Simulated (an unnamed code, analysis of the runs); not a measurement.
# Scatterers in a linear Sn chain, part 3 of 6

Wanted: T(E), conductance and thermopower of the chain with each of a few defects.

unnamed code; DFT PBE, plane waves, PAW; relaxation of a chain's period (the session's first sound run).

So far, channels at the energy nearest the Fermi level, one spin: step 3 (the perfect wire) 3.

## 5. Transmission, 14 atoms, spin none, defect HH set into the chain

This step: DFT PBE, plane waves, PAW; transmission of a junction in a chain (unnamed code).

The cell is now read as a scatterer between two semi-infinite leads, named by two sites one period apart. The scattering states in its self-consistent potential are matched to the leads' states at each energy. One point across is taken, as for a wire in vacuum.

Input file input.yaml:

```yaml
crystal:
  lattice:
    - [7.5, 0.0, 0.0]
    - [0.0, 7.5, 0.0]
    - [0.0, 0.0, 34.9439346008]
  atoms:
    - { symbol: Sn, position: [0.5, 0.5, 0.0] }
    - { symbol: Sn, position: [0.5, 0.5, 0.079769052] }
    - { symbol: Sn, position: [0.5, 0.5, 0.159538105] }
    - { symbol: Sn, position: [0.5, 0.5, 0.239307157] }
    - { symbol: Sn, position: [0.5, 0.5, 0.3149101568] }
    - { symbol: Sn, position: [0.5, 0.5, 0.389515337] }
    - { symbol: Sn, position: [0.5, 0.5, 0.4635613902] }
    - { symbol: Sn, position: [0.5, 0.5, 0.6120528167] }
    - { symbol: Sn, position: [0.5, 0.5, 0.6860914234] }
    - { symbol: Sn, position: [0.5, 0.5, 0.760692843] }
    - { symbol: Sn, position: [0.5, 0.5, 0.840461895] }
    - { symbol: Sn, position: [0.5, 0.5, 0.920230948] }
    - { symbol: H, position: [0.5, 0.5, 0.5266558041] }
    - { symbol: H, position: [0.5, 0.5, 0.5488542634] }
kpoints:
  mp_grid: { grid: [1, 1, 4] }
scf:
  occupations: { method: fermi_dirac, width: 0.05 }
hamiltonian:
  xc: pbe
output:
  transmission:
    e_range: [-2, 2]
    de: 0.035
    kmesh: [1, 1]
    reduced_basis: true
    leads: [[11, 0]]
  dos: { projected: true, e_range: [-4, 3] }
  write_potential: true
  write_density: true
  volumetric_format: npy
  elf: true
```

Started as:

```sh
$ dft run input.yaml --threads 4 --pin off --max-ram 8192MiB --backend cpu --events-out ev --progress --plain --runs-dir out
```

Numbers of over 12 decimals in the logs are rounded to 6 here.

What it wrote:

```text
[...]
Crystal: 14 atoms, lattice volume = 1965.596 Å³
Basis set: ecut = 420 eV, 38469 PW (Γ)
Bands: 102, of which v1, the nominal top of the filled ones, is band 85 counted from 1 (84 counted from 0)
Symmetry: 8 space group operations
[...]
k-points: 3 of 4 (time reversal used)
[...]
SCF iter   1: F=—  HF=-72304.591248 eV  |F-HF|=—  |Δ(HF+E_count)|=         —  Δρ=2.15e-3  dr2=6.13e-1  ethr=1.77e-3  ⟨swp⟩=6.0  Hψ=1134  notcnv=0  defer=6
[...]
SCF iter  12: F=-72304.528114 eV  HF=-72304.528114 eV  |F-HF|=2.38e-8  |Δ(HF+E_count)|=   1.93e-8  Δρ=4.99e-7  dr2=3.01e-8  ethr=5.88e-11  ⟨swp⟩=11.3  Hψ=852  notcnv=0
SCF 1 converged in 12 iterations: F = -72304.528114 eV  dr2 = 3.01e-8
[...]
transmission: 44 of 264 steps passed
transmission: 88 of 264 steps passed
[...]
transmission: 264 of 264 steps passed
WARN: The output density's exchange-correlation potential varies sharply where the density is thin. Do not read a vacuum level from v_tot or v_xc, or from such a field of the output density. On a cell that repeats whose density bears no net charge and no dipole along the vacuum's axis use v_es (v_loc + v_h of the components); under efield.dipole_correction with no amplitude use v_es + v_field, which holds any externa [...]
SCF converged after 12 iterations
Free energy (F): -72304.528114 eV
[...]
Internal energy: -72304.368493 eV  (E = F + TS)
E sigma→0 (E₀):  -72304.448304 eV
Entropy (-TS):   -0.159621 eV (-11.402 meV/atom)
Fermi energy:    -1.815487 eV
[...]
--- Band table (eV) ---
  k-point 0: bands = [... 81 lower, -2.0932, -2.0932, -1.8659, -1.8382, -1.8382, -1.4703, -1.4703, -1.1274, ... 13 higher]
  k-point 1: bands = [... 81 lower, -2.1027, -2.1027, -2.0823, -1.8230, -1.8230, -1.4891, -1.4891, -1.0552, ... 13 higher]
  k-point 2: bands = [... 81 lower, -2.3087, -2.1119, -2.1119, -1.8074, -1.8074, -1.5080, -1.5080, -1.0339, ... 13 higher]
--- Transmission ---
  basis      : 497 plane waves across, 44 finite elements along
  points     : 1, standing for a mesh of 1 x 1
[...]
crystal 0  : Sn1, at the sites [11, 0], period 2.7874 Å, over 19.51 Å; its Hamiltonian steps by up to 17.0 meV
[...]
filled         : 25.7 meV under the level at which it is neutral
    channels       : 3.000000e0 a spin
[...]
junction   : crystal 0 to crystal 0, 0.70 to 32.85 Å
    transmission   : 3.609107e-1 a spin
    error estimate : 7.845679e-5 a spin from the reduction of the transverse basis, at the most 1.588627e-4 at -0.775000 eV
    conductance    : 4.9647e13 S/m² at 300 K (4.9644e13 on every other energy)
    error estimate : 0.0 % from the energy spacing and 0.0 % from band edges of the leads and from resonances (wavevectors taken as independent; lower de), 0.0 % from the reduction of the transverse basis, 0.2 % from the steps of its leads' Hamiltonians or their offsets (lay more layers), 0.0 % from the distance to neutral
    resistance     : 1.7722e-2 Ω µm² beyond half of each lead's own
```

Run time: 34 s. Hardware: 4 threads of AMD EPYC 9B14 (Zen 4), shared host; peak memory 2.6 GiB.

This step gave:

```yaml
energy_at_zero_smearing: -72304.4483 eV
transmission_at_the_energy_nearest_the_fermi_level_one_spin: 0.3609
step_of_the_lead_s_hamiltonian: 17 meV
conductance_of_the_junction: 0.3604 G₀
```

Table of transmission, one spin by energy, zero at the Fermi level:

```
energy (eV)  transmission, one spin
     -2.000                   0.711
     -1.790                   0.694
     -1.615                   0.647
     -1.405                   0.576
     -1.195                   0.505
     -0.985                   0.443
     -0.810                   0.401
     -0.600                   0.368
     -0.390                   0.349
     -0.215                   0.351
     -0.005                   0.361
      0.205                   0.355
      0.415                   0.346
      0.590                   0.345
      0.800                   0.352
      1.010                   0.367
      1.185                   0.382
      1.395                   0.403
      1.605                   0.421
      1.815                   0.436
```

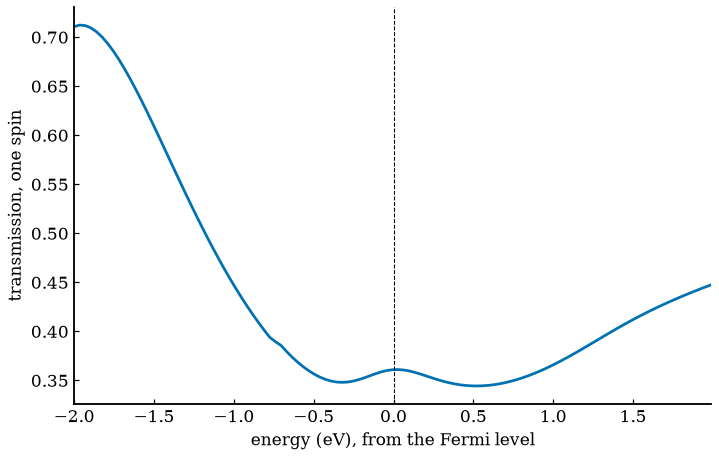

Transmission, one spin against energy.

Open channels of the lead, one spin against energy, zero at the Fermi level:

```
energy (eV)  open channels of the lead, one spin
     -2.000                                    1
     -1.510                                    1
     -0.985                                    1
     -0.495                                    3
     -0.005                                    3
      0.485                                    3
      1.010                                    3
      1.500                                    3
```

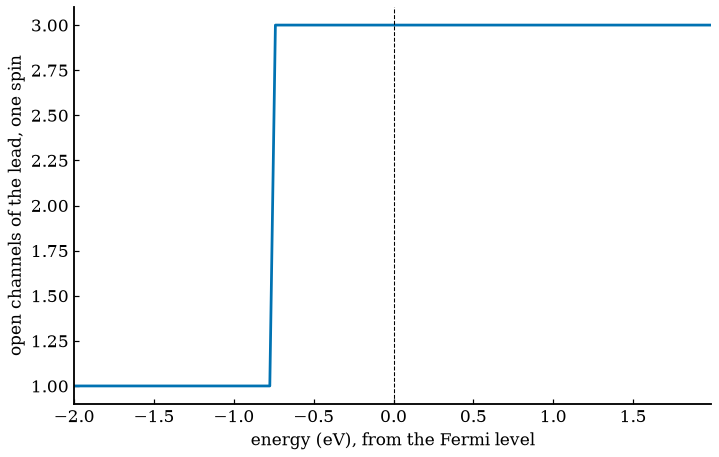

Open channels of the lead, one spin, plotted against energy.

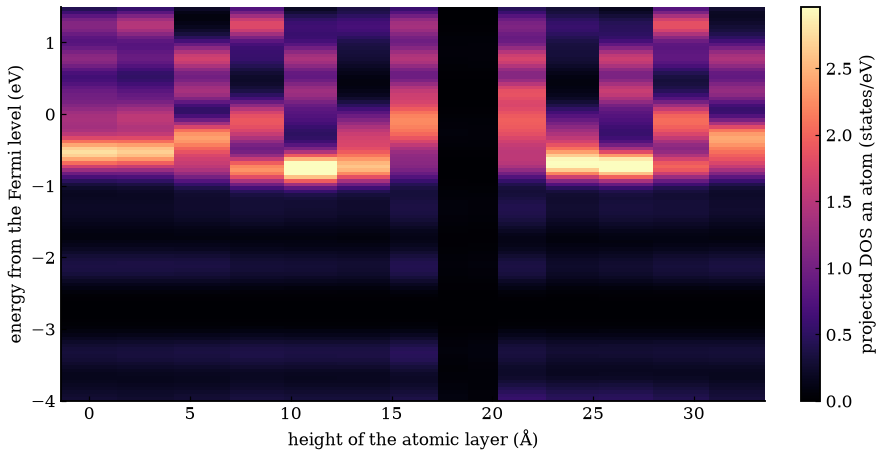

Projected DOS an atom over height of the atomic layer and energy from the Fermi level. Layers: Sn Sn Sn Sn Sn Sn Sn H H Sn Sn Sn Sn Sn (hydrogen named only where alone); broadened by a Gaussian of 0.15 eV, since few k-points sample the long cell.

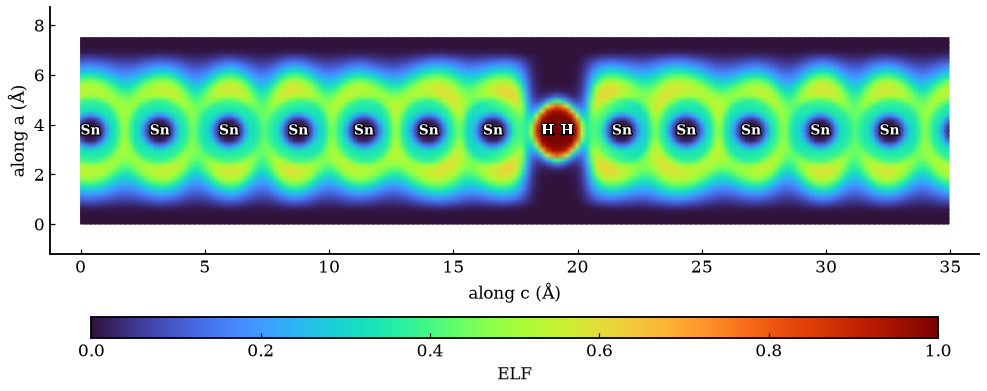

ELF in the ca plane at fractional y = 0.500, with atoms of Sn and H within 0.2 Å of it. It is the smooth field of the valence electrons, not physical close to the nuclei.

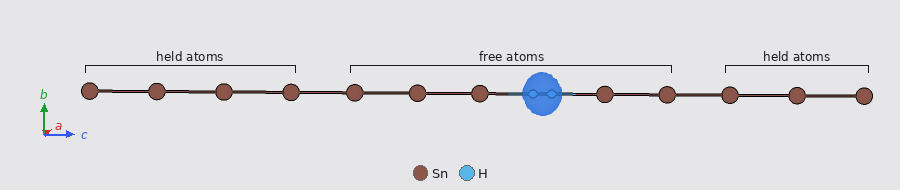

Surface of ELF = 0.85.

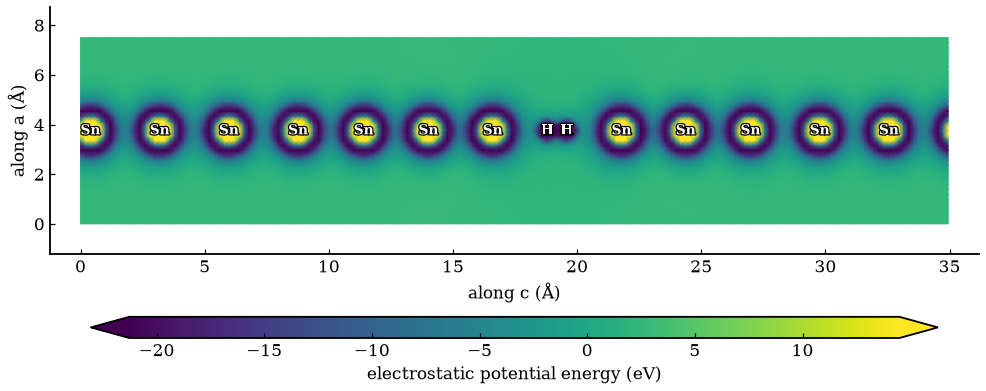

Electrostatic potential energy in the ca plane at fractional y = 0.500, with atoms of Sn and H within 0.2 Å of it. With pseudopotentials it is smooth inside the atoms' cores, unlike the true potential.

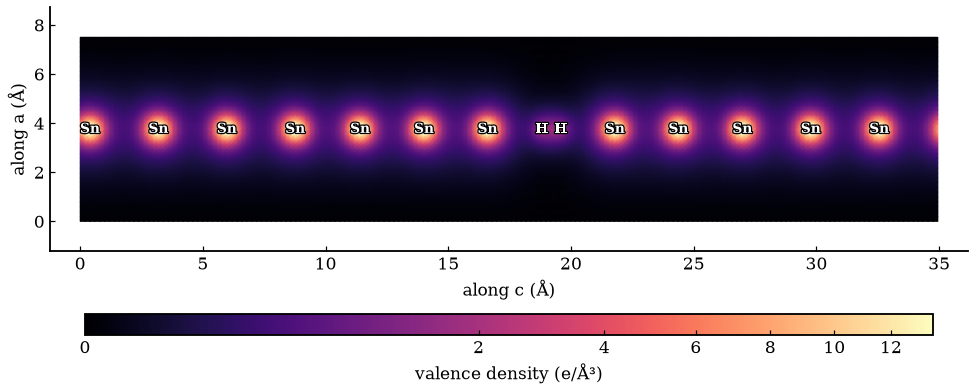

Valence density in the ca plane at fractional y = 0.500, with atoms of Sn and H within 0.2 Å of it. It is the smooth field of the valence electrons, not physical close to the nuclei. The colour scale is stretched toward low values.

By hand: the program gives 4.9647 × 10^13 S/m² over the cell's cross-section of 56.25 Å² = 5.625 × 10^-19 m², so one cell conducts 2.793 × 10^-5 S. Divided by G0 = 2e²/h = 7.748 × 10^-5 S this is 0.360 G0, a resistance of 35.8 kΩ.

The conductance is 0.360 G₀, with 3 channels a spin open in the lead. The lead's Hamiltonian steps by 17.0 meV, which the program lets pass, though it counts in the error estimate.

## 6. Landauer integrals, 14 atoms

This step: Landauer integrals over the computed T(E), interpolated linearly between its energies (analysis of the runs above).

Conductance and thermopower are moments of T(E) over the thermal window; sliding the window along E stands for a gate that leaves T(E) rigid.

This step gave:

```yaml
conductance_at_300_k_interpolated_from_t_e: 0.3604 G₀
thermopower_at_300_k: -0.2022 μV/K
lorenz_number_over_l0: 0.9951
```

T(E) held rigid; rough near sharp steps of T(E). The conductance at 300 K by shift of the leads' level:

```
shift of the leads' level (eV)  conductance at 300 K (G₀)
                          -1.6                      0.642
                          -1.4                      0.574
                          -1.2                      0.507
                          -1.0                      0.447
                          -0.8                      0.400
                          -0.6                      0.369
                          -0.4                      0.350
                          -0.2                      0.352
                           0.0                      0.360
                           0.2                      0.355
                           0.4                      0.346
                           0.6                      0.345
                           0.8                      0.352
                           1.0                      0.366
                           1.2                      0.384
                           1.4                      0.403
                           1.6                      0.420
```

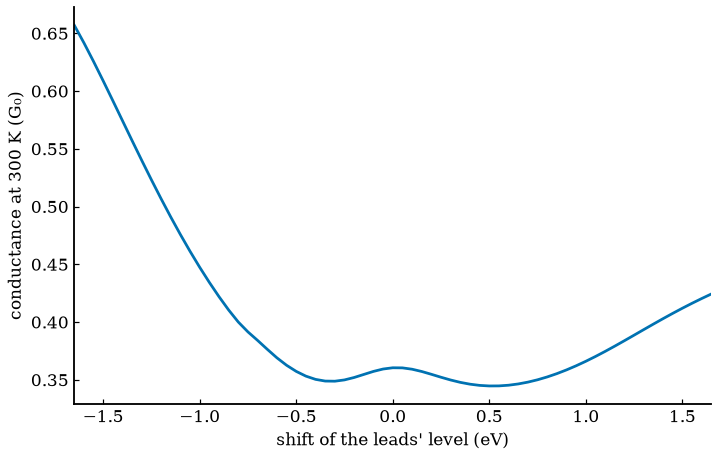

Conductance at 300 K against shift of the leads' level.

T(E) held rigid; rough near sharp steps of T(E). The thermopower at 300 K by shift of the leads' level:

```
shift of the leads' level (eV)  thermopower at 300 K (μV/K)
                         -1.50                         4.09
                         -1.25                         4.64
                         -1.00                         4.41
                         -0.75                         2.95
                         -0.50                         1.93
                         -0.25                       -0.672
                          0.00                       -0.202
                          0.25                         1.03
                          0.50                       0.0924
                          0.75                       -0.940
                          1.00                        -1.61
                          1.25                        -1.81
                          1.50                        -1.55
```

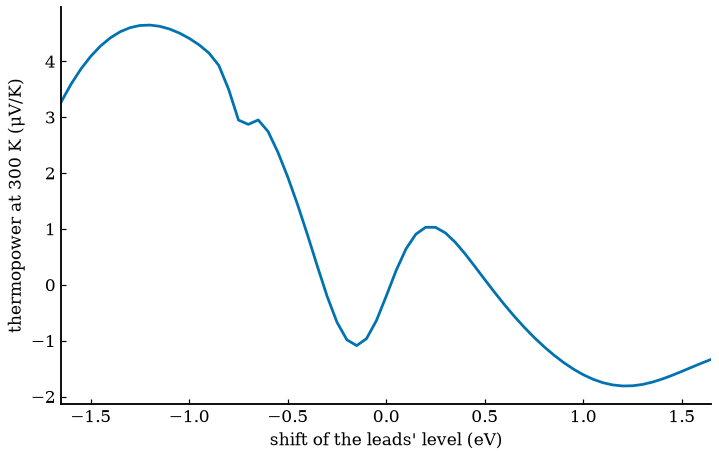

Thermopower at 300 K against shift of the leads' level.

The two levels move by half the bias each and T(E) is held rigid. Table of current from the zero-bias T(E) by bias:

```
bias (V)  current from the zero-bias T(E) (μA)
   0.000                                     0
   0.100                                  2.79
   0.200                                  5.57
   0.300                                  8.34
   0.400                                  11.1
   0.500                                  13.8
   0.600                                  16.5
   0.700                                  19.2
   0.800                                  21.9
   0.900                                  24.6
   1.000                                  27.3
   1.100                                  30.1
   1.200                                  32.8
   1.300                                  35.6
   1.400                                  38.4
   1.500                                  41.3
   1.600                                  44.2
   1.700                                  47.1
   1.800                                  50.1
   1.900                                  53.2
   2.000                                  56.3
```

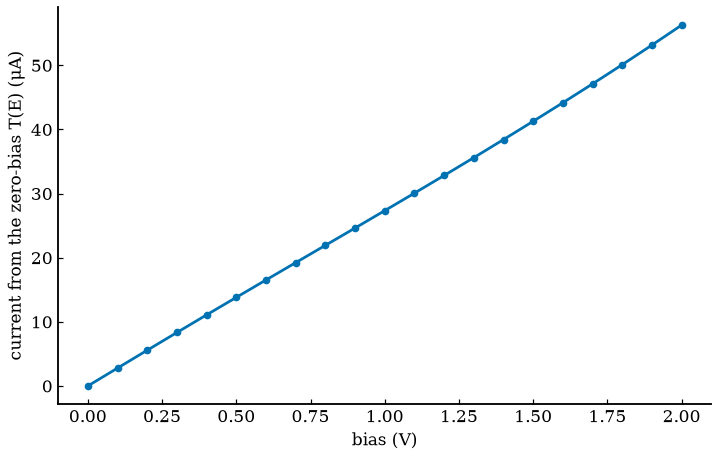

Current from the zero-bias T(E) against bias.

By hand, Mott's formula: S = −(π²k²T/3e) d ln T/dE, and π²k²T/3e = 7.33 μV/K × eV at 300 K. The computed T is 0.359 at -0.075 eV and 0.361 at +0.065 eV, so d ln T/dE ≈ 0.0353 per eV and S ≈ -0.259 μV/K, against -0.202 from the integrals.

The thermopower is -0.202 μV/K. The Lorenz ratio is 1.00, where the Wiedemann-Franz law gives 1. Moving the level by up to 0.1 eV either way gives -0.96 to 0.64 μV/K.

(Continued in part 4 of 6.)

[Logs are printed without paths, hosts, clocks, repeated set-up lines and the standing remarks that a program may print on its own settings, such as how far it seeks lower states.]

[Hosts, paths, dates, database ids (printed as entryN), source tags and the programs' standing remarks are cut or masked in the printed files.]
